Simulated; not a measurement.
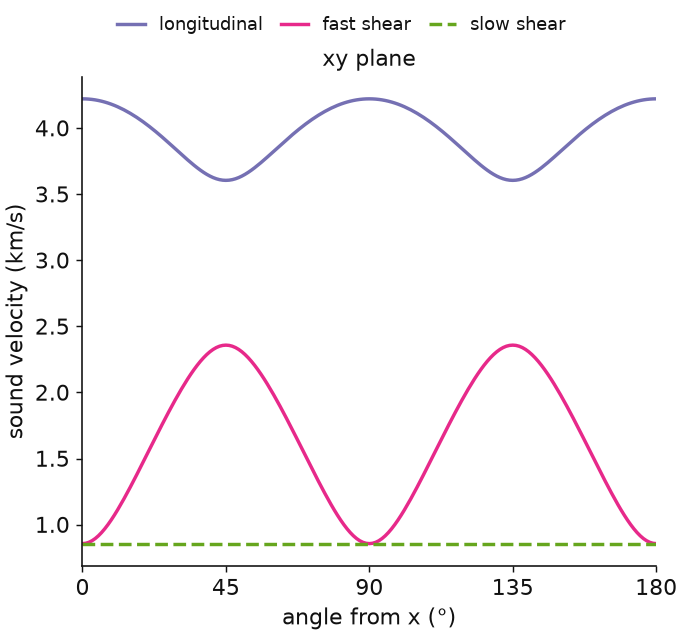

The figure shows the sound velocities against the direction of travel in the xy plane, from the elastic constants and the density for NaHgF₃, space group Pm-3m (No. 221) (cell built by us, not taken from a database).

Structure:
```xyz
5
Lattice="4.5611 0.0000 0.0000 0.0000 4.5611 0.0000 0.0000 0.0000 4.5611" Properties=species:S:1:pos:R:3 pbc="T T T"
Na    0.0000    0.0000    0.0000
Hg    2.2806    2.2806    2.2806
F     0.0000    2.2806    2.2806
F     2.2806    0.0000    2.2806
F     2.2806    2.2806    0.0000
```

Method: elastic stress-strain coefficients at zero temperature from small strains of the given cell, Voigt order xx yy zz yz xz xy, Cartesian axes of the cell vectors; plane waves with PAW datasets, Γ-centred k mesh. Level: PBE, no spin polarisation.

- wave cutoff: 420 eV
- k mesh: 8×8×8
- occupations: fixed
- ions: relaxed
- strain amplitude: 0.002

**How fast does sound travel along the Cartesian axes?**

Along x the longitudinal wave runs at 4.22 km/s and the transverse ones at 0.86 and 0.86 km/s, the same along y and z; along x + y they run at 3.60, 2.36 and 0.86 km/s (density 4.91 g/cm³).

Caveats: a crossing between the sampled k points may be missed; cell is a saddle point at the zone centre.

Time and hardware: the PBE elastic-constant run behind this (5 atoms in its input) took 2.1 min (wall time) on one thread (processor not recorded). The program was a development build.
